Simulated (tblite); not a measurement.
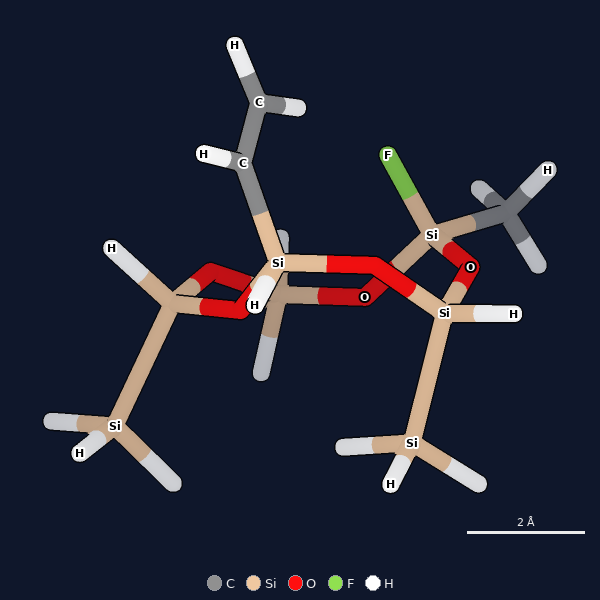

The starting structure (stick view, seen at a tilt).

Run report: C3H17FO5Si7, geometry relaxation (part 1 of 3)

System: C3H17FO5Si7, SMILES C=C[Si@H]1O[Si@H]([SiH3])O[SiH2]O[Si@@](C)(F)O[Si@H]([SiH3])O1.
Method: GFN2-xTB geometry optimisation, gas phase (tblite 0.8.0).

The run did not end well.

### The input
```
{"job": {"xc": "GFN2-xTB", "basis": "xTB", "kind": "relax"}, "charge": 0, "multiplicity": 1}
C      1.924300     2.467900     2.079600
C      2.077000     2.783200     0.777300
Si     1.087900     2.162600    -0.616200
O      1.327600     0.582100    -0.976200
Si     2.303900    -0.707400    -0.592000
Si     2.738800    -1.937900    -2.538100
O      1.586100    -1.647300     0.551000
Si     0.207800    -2.516600     0.790100
O     -1.123100    -1.552000     0.695900
Si    -1.903700    -0.432600     1.641900
C     -3.239700    -1.183500     2.674700
F     -0.817800     0.189200     2.641600
O     -2.464100     0.803700     0.697900
Si    -1.998300     1.695100    -0.632000
Si    -2.029200     0.386200    -2.566100
O     -0.541000     2.425400    -0.366800
H      1.132700     1.803100     2.428000
H      2.566500     2.887600     2.839400
H      2.874400     3.460600     0.500400
H      1.479100     2.935900    -1.813700
H      3.591300    -0.192900    -0.062800
H      1.478800    -2.479600    -3.101800
H      3.400300    -1.070800    -3.551400
H      3.641400    -3.087700    -2.231500
H      0.112900    -3.553400    -0.263700
H      0.229800    -3.195200     2.109800
H     -2.835300    -1.960900     3.328200
H     -3.710500    -0.426200     3.315900
H     -4.013800    -1.629200     2.050100
H     -3.011900     2.768600    -0.801100
H     -1.649000     1.196900    -3.756000
H     -3.384300    -0.197300    -2.783300
H     -1.055900    -0.745900    -2.457000
```

The first line tells a small driver script what to run in tblite; the rest is the geometry in Å.

Hardware: 1 CPU thread, shared host.

Run as:
```bash
OMP_NUM_THREADS=1 python <driver script> task.json out
```

### The program's output
```
step      E/eV     max force
  0   -1437.33550    2.416
  1   -1437.52135    1.700
  2   -1437.61955    0.800
  3   -1437.71415    0.630
  4   -1437.80097    0.478
  5   -1437.83498    0.414
  6   -1437.88186    0.406
  7   -1437.92328    0.511
  8   -1437.97110    0.431
  9   -1437.99725    0.272
 10   -1438.01326    0.225
 11   -1438.02444    0.204
 12   -1438.03415    0.174
 13   -1438.04165    0.128
 14   -1438.04647    0.115
 15   -1438.04946    0.107
 16   -1438.05213    0.106
 17   -1438.05490    0.123
 18   -1438.05740    0.117
 19   -1438.05948    0.086
 20   -1438.06127    0.084
 21   -1438.06297    0.103
 22   -1438.06484    0.105
 23   -1438.06697    0.108
 24   -1438.06926    0.083
 25   -1438.07144    0.082
 26   -1438.07319    0.071
 27   -1438.07452    0.069
 28   -1438.07578    0.064
 29   -1438.07724    0.071
 30   -1438.07891    0.085
 31   -1438.08045    0.065
 32   -1438.08155    0.060
 33   -1438.08235    0.048
 34   -1438.08321    0.071
 35   -1438.08437    0.085
 36   -1438.08583    0.093
 37   -1438.08727    0.090
 38   -1438.08841    0.061
 39   -1438.08937    0.085
 40   -1438.09048    0.090
 41   -1438.09196    0.112
 42   -1438.09367    0.109
 43   -1438.09524    0.069
 44   -1438.09657    0.080
 45   -1438.09791    0.102
 46   -1438.09947    0.095
 47   -1438.10122    0.078
 48   -1438.10293    0.075
 49   -1438.10460    0.082
 50   -1438.10641    0.120
 51   -1438.10847    0.118
 52   -1438.11059    0.093
 53   -1438.11231    0.084
 54   -1438.11344    0.066
 55   -1438.11428    0.059
 56   -1438.11514    0.063
 57   -1438.11612    0.077
 58   -1438.11710    0.062
 59   -1438.11788    0.059
 60   -1438.11844    0.056
 61   -1438.11895    0.066
 62   -1438.11959    0.059
 63   -1438.12063    0.055
 64   -1438.12127    0.048
 65   -1438.12203    0.054
 66   -1438.12287    0.062
 67   -1438.12397    0.081
 68   -1438.12515    0.077
 69   -1438.12616    0.060
 70   -1438.12700    0.071
 71   -1438.12789    0.074
 72   -1438.12898    0.076
 73   -1438.13020    0.063
 74   -1438.13130    0.054
 75   -1438.13210    0.076
 76   -1438.13296    0.092
 77   -1438.13400    0.078
 78   -1438.13572    0.056
 79   -1438.13671    0.057
 80   -1438.13772    0.052
 81   -1438.13856    0.056
 82   -1438.13955    0.064
 83   -1438.14056    0.060
 84   -1438.14137    0.067
 85   -1438.14210    0.062
 86   -1438.14280    0.054
 87   -1438.14399    0.047
 88   -1438.14463    0.059
 89   -1438.14557    0.057
 90   -1438.14616    0.059
 91   -1438.14678    0.049
 92   -1438.14736    0.050
 93   -1438.14797    0.056
 94   -1438.14852    0.045
 95   -1438.14898    0.035
 96   -1438.14898    0.035
 97   -1438.14918    0.030
 98   -1438.14971    0.034
 99   -1438.14989    0.036
100   -1438.15024    0.029
101   -1438.15045    0.030
102   -1438.15077    0.037
103   -1438.15113    0.050
104   -1438.15152    0.036
105   -1438.15184    0.036
106   -1438.15214    0.032
107   -1438.15249    0.043
108   -1438.15295    0.045
109   -1438.15340    0.042
110   -1438.15374    0.031
111   -1438.15400    0.031
112   -1438.15431    0.042
113   -1438.15472    0.042
114   -1438.15515    0.044
115   -1438.15551    0.032
116   -1438.15577    0.036
117   -1438.15600    0.027
118   -1438.15626    0.030
119   -1438.15657    0.030
120   -1438.15689    0.034
121   -1438.15715    0.036
122   -1438.15734    0.025
123   -1438.15749    0.024
124   -1438.15766    0.031
125   -1438.15786    0.031
126   -1438.15806    0.030
127   -1438.15823    0.023
128   -1438.15837    0.026
129   -1438.15853    0.028
130   -1438.15873    0.028
131   -1438.15895    0.029
132   -1438.15915    0.025
133   -1438.15933    0.027
134   -1438.15953    0.024
135   -1438.15974    0.028
136   -1438.15995    0.034
137   -1438.16015    0.034
138   -1438.16036    0.030
139   -1438.16058    0.028
140   -1438.16082    0.035
141   -1438.16106    0.044
142   -1438.16132    0.040
143   -1438.16158    0.027
144   -1438.16183    0.027
145   -1438.16206    0.029
146   -1438.16230    0.035
147   -1438.16259    0.035
148   -1438.16293    0.037
149   -1438.16324    0.035
150   -1438.16347    0.028
151   -1438.16368    0.033
152   -1438.16393    0.031
153   -1438.16425    0.041
154   -1438.16461    0.038
155   -1438.16489    0.033
156   -1438.16509    0.021
157   -1438.16527    0.025
158   -1438.16549    0.026
159   -1438.16575    0.040
160   -1438.16601    0.046
161   -1438.16629    0.036
162   -1438.16655    0.029
163   -1438.16687    0.026
164   -1438.16713    0.035
165   -1438.16752    0.040
166   -1438.16787    0.041
167   -1438.16829    0.036
168   -1438.16887    0.050
169   -1438.16973    0.078
170   -1438.17085    0.076
171   -1438.17179    0.133
172   -1438.17189    0.099
173   -1438.17349    0.059
174   -1438.17412    0.061
175   -1438.17490    0.058
176   -1438.17578    0.052
177   -1438.17656    0.059
178   -1438.17696    0.103
179   -1438.17757    0.044
180   -1438.17822    0.052
181   -1438.17890    0.068
182   -1438.17943    0.063
183   -1438.18000    0.045
184   -1438.18065    0.042
185   -1438.18142    0.061
186   -1438.18220    0.069
187   -1438.18286    0.071
188   -1438.18324    0.075
189   -1438.18392    0.034
190   -1438.18443    0.038
191   -1438.18508    0.046
192   -1438.18575    0.040
193   -1438.18641    0.061
194   -1438.18689    0.052
195   -1438.18753    0.053
196   -1438.18813    0.056
197   -1438.18877    0.050
198   -1438.18920    0.046
199   -1438.18953    0.054
200   -1438.18990    0.057
201   -1438.19045    0.050
202   -1438.19143    0.053
203   -1438.19183    0.045
204   -1438.19218    0.032
205   -1438.19244    0.033
206   -1438.19281    0.042
207   -1438.19325    0.049
208   -1438.19370    0.041
209   -1438.19411    0.047
210   -1438.19454    0.042
211   -1438.19504    0.056
212   -1438.19567    0.060
213   -1438.19618    0.061
214   -1438.19675    0.065
215   -1438.19727    0.046
216   -1438.19823    0.053
217   -1438.19876    0.052
218   -1438.19953    0.046
219   -1438.19990    0.039
220   -1438.20021    0.028
221   -1438.20050    0.028
222   -1438.20083    0.030
223   -1438.20106    0.027
224   -1438.20122    0.022
225   -1438.20134    0.021
226   -1438.20147    0.024
227   -1438.20163    0.023
228   -1438.20181    0.024
229   -1438.20198    0.023
230   -1438.20209    0.019
231   -1438.20225    0.021
232   -1438.20245    0.023
233   -1438.20276    0.028
234   -1438.20311    0.029
235   -1438.20345    0.028
236   -1438.20373    0.026
237   -1438.20399    0.030
238   -1438.20430    0.043
239   -1438.20468    0.050
240   -1438.20510    0.048
241   -1438.20551    0.055
242   -1438.20599    0.042
243   -1438.20664    0.038
244   -1438.20710    0.046
245   -1438.20766    0.041
246   -1438.20822    0.043
247   -1438.20875    0.042
248   -1438.20926    0.048
249   -1438.20971    0.057
250   -1438.21020    0.059
251   -1438.21070    0.039
252   -1438.21127    0.035
253   -1438.21157    0.047
254   -1438.21208    0.052
255   -1438.21255    0.043
256   -1438.21305    0.045
257   -1438.21349    0.047
258   -1438.21386    0.045
259   -1438.21427    0.038
260   -1438.21463    0.043
261   -1438.21516    0.055
262   -1438.21574    0.056
263   -1438.21626    0.057
264   -1438.21666    0.044
265   -1438.21704    0.050
266   -1438.21751    0.067
267   -1438.21803    0.077
268   -1438.21856    0.054
269   -1438.21912    0.039
270   -1438.21962    0.042
271   -1438.21994    0.053
272   -1438.22068    0.057
273   -1438.22131    0.046
274   -1438.22191    0.057
275   -1438.22242    0.053
276   -1438.22296    0.052
277   -1438.22347    0.054
278   -1438.22397    0.059
279   -1438.22437    0.043
280   -1438.22469    0.041
281   -1438.22496    0.033
282   -1438.22530    0.039
283   -1438.22560    0.042
284   -1438.22586    0.039
285   -1438.22609    0.037
286   -1438.22631    0.031
287   -1438.22653    0.030
288   -1438.22676    0.030
289   -1438.22697    0.038
290   -1438.22717    0.039
291   -1438.22733    0.031
292   -1438.22746    0.027
293   -1438.22758    0.032
294   -1438.22768    0.033
295   -1438.22778    0.028
296   -1438.22786    0.024
297   -1438.22794    0.024
298   -1438.22801    0.022
299   -1438.22808    0.020
300   -1438.22816    0.018
301   -1438.22826    0.023
302   -1438.22837    0.028
303   -1438.22848    0.024
304   -1438.22859    0.017
305   -1438.22871    0.020
306   -1438.22885    0.030
307   -1438.22901    0.039
308   -1438.22918    0.034
309   -1438.22935    0.029
310   -1438.22955    0.032
311   -1438.22979    0.030
312   -1438.23009    0.042
313   -1438.23041    0.038
314   -1438.23069    0.031
315   -1438.23093    0.030
316   -1438.23118    0.030
317   -1438.23146    0.035
318   -1438.23172    0.055
319   -1438.23201    0.039
320   -1438.23226    0.034
321   -1438.23249    0.038
322   -1438.23270    0.031
323   -1438.23299    0.035
324   -1438.23327    0.033
325   -1438.23354    0.047
326   -1438.23378    0.051
327   -1438.23401    0.042
328   -1438.23425    0.031
329   -1438.23450    0.036
330   -1438.23480    0.044
331   -1438.23514    0.056
332   -1438.23552    0.061
333   -1438.23584    0.055
334   -1438.23616    0.036
335   -1438.23638    0.022
336   -1438.23653    0.039
337   -1438.23667    0.041
338   -1438.23683    0.039
339   -1438.23701    0.025
340   -1438.23713    0.024
341   -1438.23727    0.035
342   -1438.23741    0.037
343   -1438.23756    0.029
344   -1438.23771    0.022
345   -1438.23784    0.019
346   -1438.23797    0.029
347   -1438.23810    0.032
348   -1438.23828    0.031
349   -1438.23854    0.032
350   -1438.23891    0.045
351   -1438.23932    0.047
352   -1438.23962    0.071
353   -1438.23997    0.045
354   -1438.24029    0.042
355   -1438.24116    0.076
356   -1438.24186    0.099
357   -1438.24330    0.113
358   -1438.24473    0.095
359   -1438.24637    0.077
360   -1438.24685    0.081
361   -1438.24858    0.068
362   -1438.24962    0.063
363   -1438.25182    0.060
364   -1438.25334    0.090
365   -1438.25516    0.083
366   -1438.25660    0.077
367   -1438.25806    0.081
368   -1438.25779    0.095
369   -1438.26000    0.069
370   -1438.26065    0.048
371   -1438.26182    0.045
372   -1438.26261    0.055
373   -1438.26374    0.057
374   -1438.26457    0.048
375   -1438.26521    0.039
376   -1438.26571    0.036
377   -1438.26624    0.040
378   -1438.26682    0.041
379   -1438.26740    0.042
380   -1438.26792    0.036
381   -1438.26837    0.033
382   -1438.26878    0.036
383   -1438.26911    0.036
384   -1438.26945    0.031
385   -1438.26977    0.035
386   -1438.27010    0.039
387   -1438.27043    0.036
388   -1438.27074    0.030
389   -1438.27101    0.028
390   -1438.27122    0.021
391   -1438.27139    0.029
392   -1438.27156    0.032
393   -1438.27175    0.024
394   -1438.27195    0.024
395   -1438.27212    0.024
396   -1438.27228    0.031
397   -1438.27244    0.029
398   -1438.27262    0.032
399   -1438.27281    0.025
400   -1438.27299    0.025
401   -1438.27314    0.023
402   -1438.27331    0.027
403   -1438.27350    0.026
404   -1438.27366    0.031
405   -1438.27381    0.032
406   -1438.27393    0.026
407   -1438.27406    0.021
408   -1438.27418    0.019
409   -1438.27428    0.025
410   -1438.27440    0.028
411   -1438.27454    0.028
412   -1438.27469    0.024
413   -1438.27480    0.020
414   -1438.27490    0.017
415   -1438.27501    0.022
416   -1438.27515    0.023
417   -1438.27528    0.021
418   -1438.27538    0.018
419   -1438.27547    0.018
420   -1438.27558    0.023
421   -1438.27570    0.026
422   -1438.27580    0.020
423   -1438.27588    0.023
424   -1438.27596    0.020
425   -1438.27605    0.028
426   -1438.27617    0.032
427   -1438.27626    0.024
428   -1438.27632    0.015
429   -1438.27638    0.015
430   -1438.27645    0.022
431   -1438.27653    0.025
432   -1438.27662    0.021
433   -1438.27670    0.016
434   -1438.27678    0.022
435   -1438.27685    0.025
436   -1438.27694    0.024
437   -1438.27703    0.022
438   -1438.27712    0.027
439   -1438.27720    0.032
440   -1438.27729    0.031
441   -1438.27737    0.029
442   -1438.27748    0.028
443   -1438.27760    0.034
444   -1438.27776    0.037
445   -1438.27794    0.047
446   -1438.27814    0.041
447   -1438.27833    0.040
448   -1438.27852    0.032
449   -1438.27869    0.033
450   -1438.27887    0.038
451   -1438.27910    0.048
452   -1438.27942    0.062
453   -1438.27981    0.061
454   -1438.28022    0.059
455   -1438.28055    0.037
456   -1438.28082    0.035
457   -1438.28108    0.047
458   -1438.28141    0.055
459   -1438.28191    0.054
460   -1438.28224    0.036
461   -1438.28251    0.028
462   -1438.28276    0.042
463   -1438.28306    0.048
464   -1438.28340    0.038
465   -1438.28373    0.032
466   -1438.28401    0.043
467   -1438.28423    0.057
468   -1438.28448    0.047
469   -1438.28480    0.026
470   -1438.28507    0.026
471   -1438.28522    0.029
472   -1438.28537    0.027
473   -1438.28553    0.025
474   -1438.28573    0.024
475   -1438.28593    0.031
476   -1438.28610    0.027
477   -1438.28622    0.022
478   -1438.28631    0.016
479   -1438.28641    0.023
480   -1438.28650    0.025
481   -1438.28660    0.022
482   -1438.28668    0.016
483   -1438.28676    0.025
484   -1438.28684    0.026
485   -1438.28692    0.016
```

Timing: the GFN2-xTB geometry optimisation behind this (33 atoms in its input) lasted 17 s of wall time on one thread of Arm Neoverse V1. The machine was shared, so the time is rough.
